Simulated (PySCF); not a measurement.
# Ways to converge the SCF of SrCa

Aim: find out which solver settings change the answer for SrCa.

The runs use PySCF 2.14.0; method and basis as typed in the scripts.

5 further runs of the same task are left out: 1 for a known fault of the program, 4 that didn't finish.

**1. Starting geometry**

SrCa: 2 atoms, charge 0, spin multiplicity 1.

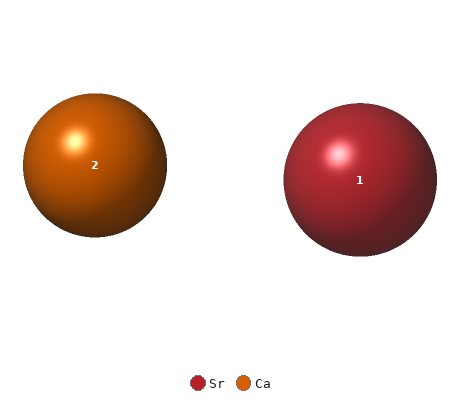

As it starts; strontium red, calcium orange; atoms are numbered from 1 in the order of the file.

**2. Base script**

The input, input.py:

```python
from pyscf import gto, scf

mol = gto.M(
    atom='Sr 0 0 0; Ca 0 0 3.3',
    basis='sbkjc',
    ecp={'Sr': 'sbkjc', 'Ca': 'sbkjc'},
    charge=0,
    spin=0,
    symmetry=True,
    verbose=4,
)
mf = scf.RHF(mol)
mf.kernel()
mf.mulliken_pop()
mf.dip_moment()
print('orbital energies (hartree):', mf.mo_energy[..., max(0, mol.nelec[1]-3):mol.nelec[0]+3].round(4))
```

Run with:

```sh
$ OMP_NUM_THREADS=1 python input.py
```

Its log is not repeated here.

It gives: E(SCF) = -1.116789 Eh, 7 cycles, μ = 0.20 D.

The bond length is a typed value, not an optimised one.

**3. Level shift 0.1 hartree**

Edit 1 changes level shift: none → 0.1 hartree.

Changes to input.py since step 2:

```diff
@@ -12,2 +12,3 @@
 mf = scf.RHF(mol)
+mf.level_shift = 0.1
 mf.kernel()
```

Run with:

```sh
$ OMP_NUM_THREADS=1 python input.py
```

Output, cut to the lines that bear on the results:

```text
[lines on the frontier levels of each cycle are left out]
PySCF version 2.14.0

[INPUT] verbose = 4
[INPUT] num. atoms = 2
[INPUT] num. electrons = 4
[INPUT] charge = 0
[INPUT] spin (= nelec alpha-beta = 2S) = 0
[INPUT] symmetry True subgroup None
[INPUT] Mole.unit = angstrom
[INPUT] Symbol           X                Y                Z      unit          X                Y                Z       unit  Magmom
[INPUT]  1 Sr     0.000000000000   0.000000000000   0.000000000000 AA    0.000000000000   0.000000000000   0.000000000000 Bohr   0.0
[INPUT]  2 Ca     0.000000000000   0.000000000000   3.300000000000 AA    0.000000000000   0.000000000000   6.236096211065 Bohr   0.0

nuclear repulsion = 0.641426922327273
point group symmetry = Coov
symmetry origin: [0.       0.       2.150378]
symmetry axis x: [1. 0. 0.]
symmetry axis y: [0. 1. 0.]
symmetry axis z: [0. 0. 1.]
num. orbitals of irrep A1 = 8
num. orbitals of irrep E1x = 4
num. orbitals of irrep E1y = 4
number of shells = 8
number of NR pGTOs = 32
number of NR cGTOs = 16
basis = sbkjc
ecp = {'Sr': 'sbkjc', 'Ca': 'sbkjc'}

******** <class 'pyscf.scf.hf_symm.SymAdaptedRHF'> ********
method = SymAdaptedRHF
initial guess = minao
damping factor = 0
level_shift factor = 0.1
DIIS = <class 'pyscf.scf.diis.CDIIS'>
diis_start_cycle = 1
diis_space = 8
diis_damp = 0
SCF conv_tol = 1e-09
SCF conv_tol_grad = None
SCF max_cycles = 50
direct_scf = True
direct_scf_tol = 1e-13
Freeze 0 electrons in irreps []
    4 free electrons in irreps A1 E1x E1y
Set gradient conv threshold to 3.16228e-05
Initial guess from minao.
init E= -1.14699596491638
cycle= 1 E= -1.11316429969743  delta_E= 0.0338  |g|= 0.0513  |ddm|= 3.71
cycle= 2 E= -1.11597916082227  delta_E= -0.00281  |g|= 0.0184  |ddm|= 0.286
cycle= 3 E= -1.11661789466005  delta_E= -0.000639  |g|= 0.00716  |ddm|= 0.283
cycle= 4 E= -1.11675827562568  delta_E= -0.00014  |g|= 0.00271  |ddm|= 0.296
cycle= 5 E= -1.11678495821794  delta_E= -2.67e-05  |g|= 0.000948  |ddm|= 0.187
cycle= 6 E= -1.1167885357944  delta_E= -3.58e-06  |g|= 0.000335  |ddm|= 0.0733
cycle= 7 E= -1.1167889775787  delta_E= -4.42e-07  |g|= 0.000119  |ddm|= 0.026
cycle= 8 E= -1.11678903187628  delta_E= -5.43e-08  |g|= 4.34e-05  |ddm|= 0.00868
cycle= 9 E= -1.1167890391111  delta_E= -7.23e-09  |g|= 1.62e-05  |ddm|= 0.00288
cycle= 10 E= -1.11678904008825  delta_E= -9.77e-10  |g|= 6.13e-06  |ddm|= 0.000934
Extra cycle  E= -1.11678904022619  delta_E= -1.38e-10  |g|= 2.29e-06  |ddm|= 0.00025
converged SCF energy = -1.11678904022619
 ** Mulliken pop  **
pop of  0 Sr 5s           1.53281
pop of  0 Sr 6s           0.57730
pop of  0 Sr 5px          0.00000
pop of  0 Sr 5py          0.00000
pop of  0 Sr 5pz          0.13848
pop of  0 Sr 6px          0.00000
pop of  0 Sr 6py          0.00000
pop of  0 Sr 6pz         -0.20692
pop of  1 Ca 4s           1.48779
pop of  1 Ca 5s           0.47092
pop of  1 Ca 4px          0.00000
pop of  1 Ca 4py          0.00000
pop of  1 Ca 4pz          0.18608
pop of  1 Ca 5px          0.00000
pop of  1 Ca 5py          0.00000
pop of  1 Ca 5pz         -0.18645
 ** Mulliken atomic charges  **
charge of    0Sr =     -0.04167
charge of    1Ca =      0.04167
Dipole moment(X, Y, Z, Debye):  0.00000,  0.00000,  0.19876
orbital energies (hartree): [-0.257  -0.1482 -0.0007 -0.0007  0.0124]
```

Wall time 0.77 s (1 thread of Intel Xeon Platinum 8375C at 2.90GHz, shared host).

Result: E(SCF) = -1.116789 Eh (no change), 10 cycles, μ = 0.20 D.

**4. Damping 0.5**

Edit 2 changes damping: none → 0.5.

Changes to input.py since step 2:

```diff
@@ -12,2 +12,4 @@
 mf = scf.RHF(mol)
+mf.damp = 0.5
+mf.diis_start_cycle = 8
 mf.kernel()
```

Run with:

```sh
$ OMP_NUM_THREADS=1 python input.py
```

Output, cut to the lines that bear on the results:

```text
[lines on the frontier levels of each cycle are left out]
[... 31 set-up lines left out, the same as in an earlier log ...]
damping factor = 0.5
level_shift factor = 0
[... 1 set-up line left out, the same as in an earlier log ...]
diis_start_cycle = 8
[... 11 set-up lines left out, the same as in an earlier log ...]
init E= -1.14699596491638
cycle= 1 E= -1.11484427194709  delta_E= 0.0322  |g|= 0.0348  |ddm|= 3.06
cycle= 2 E= -1.11595882491045  delta_E= -0.00111  |g|= 0.0218  |ddm|= 0.218
cycle= 3 E= -1.11643183980884  delta_E= -0.000473  |g|= 0.0138  |ddm|= 0.0938
cycle= 4 E= -1.1166322795768  delta_E= -0.0002  |g|= 0.00879  |ddm|= 0.0419
cycle= 5 E= -1.11671828976146  delta_E= -8.6e-05  |g|= 0.00569  |ddm|= 0.0309
cycle= 6 E= -1.11675609649484  delta_E= -3.78e-05  |g|= 0.00373  |ddm|= 0.0312
cycle= 7 E= -1.11677322542637  delta_E= -1.71e-05  |g|= 0.00249  |ddm|= 0.0299
cycle= 8 E= -1.11678631127727  delta_E= -1.31e-05  |g|= 0.000913  |ddm|= 0.0528
cycle= 9 E= -1.11678847180954  delta_E= -2.16e-06  |g|= 0.000391  |ddm|= 0.0365
cycle= 10 E= -1.11678903180415  delta_E= -5.6e-07  |g|= 4.44e-05  |ddm|= 0.0333
cycle= 11 E= -1.11678904017136  delta_E= -8.37e-09  |g|= 4.67e-06  |ddm|= 0.00544
cycle= 12 E= -1.11678904024428  delta_E= -7.29e-11  |g|= 7.5e-07  |ddm|= 0.000177
Extra cycle  E= -1.11678904024593  delta_E= -1.66e-12  |g|= 3.19e-07  |ddm|= 1.65e-05
converged SCF energy = -1.11678904024593
 ** Mulliken pop  **
pop of  0 Sr 5s           1.53281
pop of  0 Sr 6s           0.57728
pop of  0 Sr 5px          0.00000
pop of  0 Sr 5py          0.00000
pop of  0 Sr 5pz          0.13848
pop of  0 Sr 6px          0.00000
pop of  0 Sr 6py          0.00000
pop of  0 Sr 6pz         -0.20690
pop of  1 Ca 4s           1.48778
pop of  1 Ca 5s           0.47089
pop of  1 Ca 4px          0.00000
pop of  1 Ca 4py          0.00000
pop of  1 Ca 4pz          0.18608
pop of  1 Ca 5px          0.00000
pop of  1 Ca 5py          0.00000
pop of  1 Ca 5pz         -0.18642
 ** Mulliken atomic charges  **
charge of    0Sr =     -0.04167
charge of    1Ca =      0.04167
Dipole moment(X, Y, Z, Debye):  0.00000,  0.00000,  0.19843
orbital energies (hartree): [-0.257  -0.1482 -0.0007 -0.0007  0.0124]
```

Wall time 0.73 s (1 thread of Intel Xeon Platinum 8375C at 2.90GHz, shared host).

Outcome: E(SCF) = -1.116789 Eh (no change), 12 cycles, μ = 0.20 D.

The script also starts DIIS later, which adds to the count of cycles.

**5. Damping 0.95**

Edit 3 changes damping: none → 0.95.

Changes to input.py since step 2:

```diff
@@ -12,2 +12,4 @@
 mf = scf.RHF(mol)
+mf.damp = 0.95
+mf.diis_start_cycle = 8
 mf.kernel()
```

Run with:

```sh
$ OMP_NUM_THREADS=1 python input.py
```

Output, cut to the lines that bear on the results:

```text
[lines on the frontier levels of each cycle are left out]
[... 31 set-up lines left out, the same as in an earlier log ...]
damping factor = 0.95
[... 14 set-up lines left out, the same as in an earlier log ...]
init E= -1.14699596491638
cycle= 1 E= -1.11484427194709  delta_E= 0.0322  |g|= 0.0348  |ddm|= 3.06
cycle= 2 E= -1.11497246307148  delta_E= -0.000128  |g|= 0.0335  |ddm|= 0.0229
cycle= 3 E= -1.11509227170541  delta_E= -0.00012  |g|= 0.0323  |ddm|= 0.0214
cycle= 4 E= -1.11520425490463  delta_E= -0.000112  |g|= 0.0311  |ddm|= 0.02
cycle= 5 E= -1.11530892695663  delta_E= -0.000105  |g|= 0.03  |ddm|= 0.0187
cycle= 6 E= -1.11540676431425  delta_E= -9.78e-05  |g|= 0.0289  |ddm|= 0.0175
cycle= 7 E= -1.11549820962821  delta_E= -9.14e-05  |g|= 0.0278  |ddm|= 0.0163
cycle= 8 E= -1.11667639310005  delta_E= -0.00118  |g|= 0.00695  |ddm|= 0.295
cycle= 9 E= -1.11677165093931  delta_E= -9.53e-05  |g|= 0.00238  |ddm|= 0.106
cycle= 10 E= -1.1167881905359  delta_E= -1.65e-05  |g|= 0.000442  |ddm|= 0.121
cycle= 11 E= -1.1167890327888  delta_E= -8.42e-07  |g|= 4.61e-05  |ddm|= 0.0514
cycle= 12 E= -1.11678904001064  delta_E= -7.22e-09  |g|= 7.83e-06  |ddm|= 0.00378
cycle= 13 E= -1.11678904024033  delta_E= -2.3e-10  |g|= 1.39e-06  |ddm|= 0.000342
Extra cycle  E= -1.11678904024522  delta_E= -4.89e-12  |g|= 5.53e-07  |ddm|= 3.08e-05
converged SCF energy = -1.11678904024522
 ** Mulliken pop  **
pop of  0 Sr 5s           1.53281
pop of  0 Sr 6s           0.57729
pop of  0 Sr 5px          0.00000
pop of  0 Sr 5py          0.00000
pop of  0 Sr 5pz          0.13848
pop of  0 Sr 6px          0.00000
pop of  0 Sr 6py          0.00000
pop of  0 Sr 6pz         -0.20690
pop of  1 Ca 4s           1.48778
pop of  1 Ca 5s           0.47089
pop of  1 Ca 4px          0.00000
pop of  1 Ca 4py          0.00000
pop of  1 Ca 4pz          0.18608
pop of  1 Ca 5px          0.00000
pop of  1 Ca 5py          0.00000
pop of  1 Ca 5pz         -0.18642
 ** Mulliken atomic charges  **
charge of    0Sr =     -0.04168
charge of    1Ca =      0.04168
Dipole moment(X, Y, Z, Debye):  0.00000,  0.00000,  0.19841
orbital energies (hartree): [-0.257  -0.1482 -0.0007 -0.0007  0.0124]
```

Run time: 0.55 s. Hardware: 1 thread of Intel Xeon Platinum 8375C at 2.90GHz, shared host.

Outcome: E(SCF) = -1.116789 Eh (no change), 13 cycles, μ = 0.20 D.

The script also starts DIIS later, which adds to the count of cycles.

**6. Level shift 0.5 hartree**

Edit 4 changes level shift: none → 0.5 hartree.

Changes to input.py since step 2:

```diff
@@ -12,2 +12,3 @@
 mf = scf.RHF(mol)
+mf.level_shift = 0.5
 mf.kernel()
```

Run with:

```sh
$ OMP_NUM_THREADS=1 python input.py
```

Output, cut to the lines that bear on the results:

```text
[lines on the frontier levels of each cycle are left out]
[... 32 set-up lines left out, the same as in an earlier log ...]
level_shift factor = 0.5
[... 13 set-up lines left out, the same as in an earlier log ...]
init E= -1.14699596491638
cycle= 1 E= -1.10727138937409  delta_E= 0.0397  |g|= 0.111  |ddm|= 4.43
cycle= 2 E= -1.11261170099019  delta_E= -0.00534  |g|= 0.047  |ddm|= 0.639
cycle= 3 E= -1.11456692223565  delta_E= -0.00196  |g|= 0.0291  |ddm|= 0.195
cycle= 4 E= -1.11567873041308  delta_E= -0.00111  |g|= 0.0188  |ddm|= 0.351
cycle= 5 E= -1.11626317900404  delta_E= -0.000584  |g|= 0.0122  |ddm|= 0.412
cycle= 6 E= -1.11652620630834  delta_E= -0.000263  |g|= 0.00825  |ddm|= 0.31
cycle= 7 E= -1.11666066526058  delta_E= -0.000134  |g|= 0.00559  |ddm|= 0.249
cycle= 8 E= -1.11672451360397  delta_E= -6.38e-05  |g|= 0.00388  |ddm|= 0.178
cycle= 9 E= -1.1167569419693  delta_E= -3.24e-05  |g|= 0.0027  |ddm|= 0.135
cycle= 10 E= -1.11677292896724  delta_E= -1.6e-05  |g|= 0.00191  |ddm|= 0.0968
[... 5 lines of further cycles left out ...]
cycle= 16 E= -1.11678872411183  delta_E= -2.82e-07  |g|= 0.00027  |ddm|= 0.0123
cycle= 17 E= -1.11678887332055  delta_E= -1.49e-07  |g|= 0.000197  |ddm|= 0.00891
cycle= 18 E= -1.11678895172673  delta_E= -7.84e-08  |g|= 0.000144  |ddm|= 0.00639
cycle= 19 E= -1.11678899305577  delta_E= -4.13e-08  |g|= 0.000105  |ddm|= 0.00458
cycle= 20 E= -1.11678901493207  delta_E= -2.19e-08  |g|= 7.74e-05  |ddm|= 0.00326
cycle= 21 E= -1.11678902658534  delta_E= -1.17e-08  |g|= 5.7e-05  |ddm|= 0.00232
cycle= 22 E= -1.11678903284937  delta_E= -6.26e-09  |g|= 4.21e-05  |ddm|= 0.00166
cycle= 23 E= -1.11678903623329  delta_E= -3.38e-09  |g|= 3.12e-05  |ddm|= 0.00119
cycle= 24 E= -1.11678903806123  delta_E= -1.83e-09  |g|= 2.31e-05  |ddm|= 0.000854
cycle= 25 E= -1.11678903905073  delta_E= -9.9e-10  |g|= 1.71e-05  |ddm|= 0.000607
Extra cycle  E= -1.11678904007988  delta_E= -1.03e-09  |g|= 6.36e-06  |ddm|= 0.000864
converged SCF energy = -1.11678904007988
 ** Mulliken pop  **
pop of  0 Sr 5s           1.53281
pop of  0 Sr 6s           0.57736
pop of  0 Sr 5px          0.00000
pop of  0 Sr 5py          0.00000
pop of  0 Sr 5pz          0.13848
pop of  0 Sr 6px          0.00000
pop of  0 Sr 6py          0.00000
pop of  0 Sr 6pz         -0.20698
pop of  1 Ca 4s           1.48779
pop of  1 Ca 5s           0.47096
pop of  1 Ca 4px          0.00000
pop of  1 Ca 4py          0.00000
pop of  1 Ca 4pz          0.18607
pop of  1 Ca 5px          0.00000
pop of  1 Ca 5py          0.00000
pop of  1 Ca 5pz         -0.18650
 ** Mulliken atomic charges  **
charge of    0Sr =     -0.04168
charge of    1Ca =      0.04168
Dipole moment(X, Y, Z, Debye):  0.00000,  0.00000,  0.19913
orbital energies (hartree): [-0.2569 -0.1482 -0.0007 -0.0007  0.0124]
```

It took 0.58 s on 1 thread of Intel Xeon Platinum 8375C at 2.90GHz, shared host.

This run: E(SCF) = -1.116789 Eh (no change), 25 cycles, μ = 0.20 D.

**7. All runs together**

| run | E(SCF) (hartree) | from base (eV) | cycles | gap (eV) | SCF dipole (D) |
| --- | --- | --- | --- | --- | --- |
| base | -1.116789 | 0 | 7 | 4.01 | 0.20 |
| level shift 0.1 hartree | -1.116789 | 0.0000 | 10 | 4.01 | 0.20 |
| damping 0.5 | -1.116789 | 0.0000 | 12 | 4.01 | 0.20 |
| damping 0.95 | -1.116789 | 0.0000 | 13 | 4.01 | 0.20 |
| level shift 0.5 hartree | -1.116789 | 0.0000 | 25 | 4.01 | 0.20 |

Wall time on 1 thread of Intel Xeon Platinum 8375C at 2.90GHz, shared host, start-up included: base 0.9 s; level shift 0.1 hartree 0.77 s; damping 0.5 0.73 s; damping 0.95 0.55 s; level shift 0.5 hartree 0.58 s.

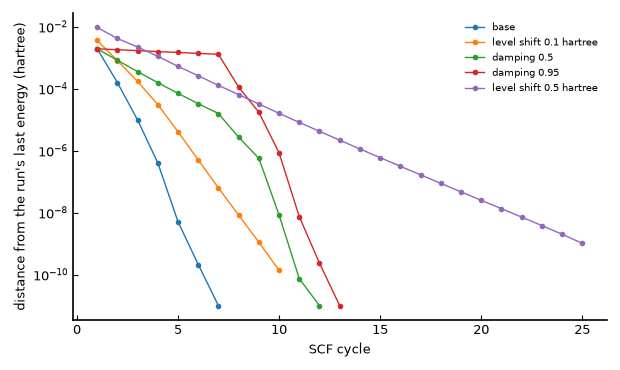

Convergence of the SCF energy, run by run.

What this shows: No change of the SCF energy comes from level shift 0.1 hartree or damping 0.5 or damping 0.95 or level shift 0.5 hartree. The base needs 7 cycles and the run with level shift 0.5 hartree needs 25.
